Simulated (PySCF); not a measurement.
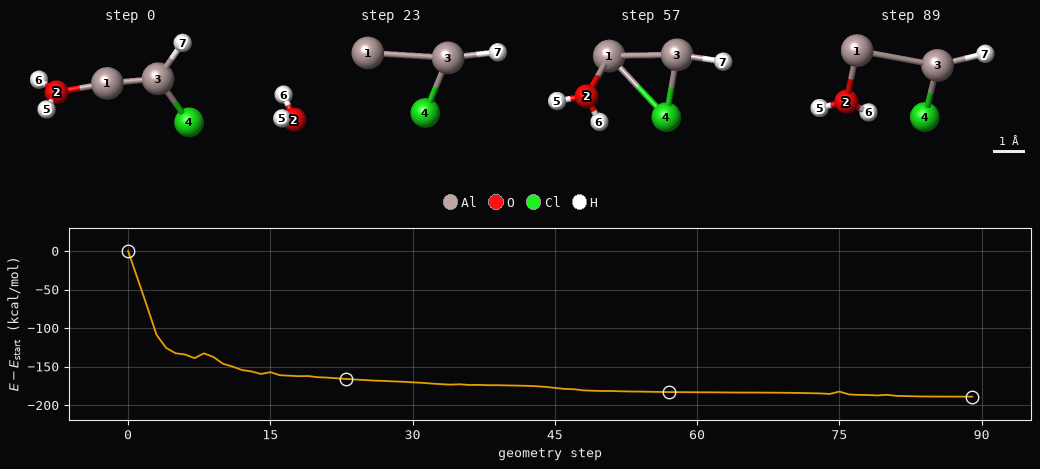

Frames of a relaxation of Al2H3OCl, marked on the history of the run. A ball-and-stick model, seen at a tilt.

It is one of the separated reactants of a reaction.

Computed with RKS PBE-D4/def2-SVP, density fitting (PySCF). 

**What happens along the run?**

The relaxation stopped without meeting its thresholds, so the last structure isn't shown to be converged. Over 89 geometry steps the energy falls by 188.9 kcal/mol. H6 moves most after the best rigid fit: 1.94 Å. By element the largest moves are H 1.94 Å, Al 1.92 Å, Cl 1.46 Å, O 0.44 Å. Among the contacts that change: Cl4–H6 5.149 → 2.001 Å, Al1–Al3 1.669 → 2.886 Å, Al1–O2 1.685 → 2.050 Å, Al3–Cl4 2.094 → 2.257 Å. Bond angles that change, for instance: O2–Al1–Al3 174.3° → 78.9°, Al1–Al3–H7 122.0° → 153.4°, Al1–Al3–Cl4 118.6° → 101.6°. Cost: 15 min on 2 threads of AMD EPYC 7R43 64-Core (shared host). From step 0 to 23: H7 moves most (1.88 Å), energy −165.9 kcal/mol. From step 23 to 57: H6 moves most (1.87 Å), energy −17.0 kcal/mol. From step 57 to 89: Cl4 moves most (1.29 Å), energy −5.96 kcal/mol.

```tsv
step	E − E(0), kcal/mol
0	0.00
1	-35.81
2	-71.85
3	-108.72
4	-125.55
5	-132.60
6	-134.17
7	-138.93
8	-132.71
9	-137.49
10	-146.16
14	-159.47
18	-162.36
22	-165.06
27	-168.47
31	-170.95
35	-172.84
39	-174.05
43	-175.37
47	-179.28
52	-181.99
56	-182.76
60	-183.23
64	-183.56
68	-183.73
72	-184.42
77	-186.61
81	-187.91
85	-188.79
89	-188.93
```
